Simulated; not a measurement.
# Is the response still linear at 0.35 V/Å? ScI3 monolayer

The dipole of a slab grows in proportion to a weak field along its normal. Does the weak-field slope carry to a strong field?

Set-up. Plane waves with PAW datasets (the program's set soft_2), PBE-D3(BJ); atoms held at their relaxed places, 18 Å of vacuum, dipole correction, cell area 44.22 Å², 6×6 k-points, smearing 0.02585 eV. Without field the slab has a gap of 2.04 eV.

```tsv
run	field (V/Å)	dipole (e·Å)
run 1	−0.10	−0.13118
run 2	0.00	0.00000
run 3	0.10	0.13118
run 4	0.35	?
```

Q: Estimate the withheld value from the rows shown.

A least-squares line through the 3 rows shown has slope 1.311800 and intercept 0.000000; no row lies more than 0.00001 e·Å off it. A perfect conductor with that slope would be 180.95 × 1.31180 / 44.22 = 5.37 Å thick. At 0.35 it gives 1.311800 × 0.35 + 0.000000 = 0.45913 e·Å, beyond the rows fitted. Rounding and scatter of the rows alone allow about ±0.00002 e·Å there.

The run itself gives 0.45938 e·Å: a miss of +0.00025 e·Å. That is under 1 % of the induced dipole, so the response is still linear.

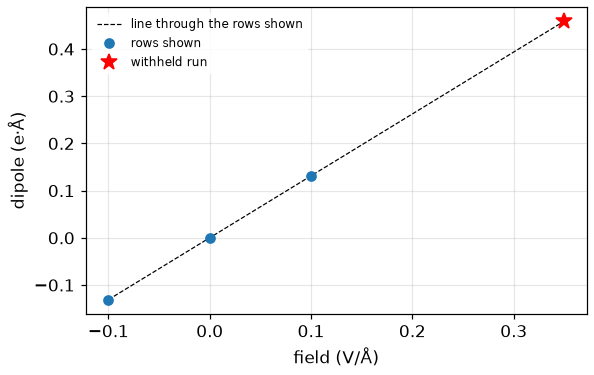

The fit and the withheld run.

**Limits.** Ions are held, so this is the electronic response. Of the series that stay linear within 1 %, this collection keeps about one in seven, and it keeps all that bend. Spin-orbit coupling is left out, which changes the bands of elements this heavy.

Measured cost of this study's runs, whether or not they are used above (ScI3, 8 atoms, k-mesh 6×6×1, cutoff 420 eV), all on 8 threads of Arm Neoverse V2, shared host:

| run | level | runs | wall time |
| --- | --- | --- | --- |
| cell relaxation | PBE-D3(BJ) | 1 | 42 s |
| SCF, bands and DOS | PBE-D3(BJ) | 2 | 29 to 31 s each |
| SCF and bands | PBE-D3(BJ) | 4 | 24 s each |
| relaxation of atoms | PBE-D3(BJ) | 2 | 14 s each |
| SCF and bands | PBE, spin-orbit | 2 | 3.4 min each |

[Logs are printed without paths, hosts, clocks, repeated set-up lines and the standing remarks that a program may print on its own settings, such as how far it seeks lower states.]
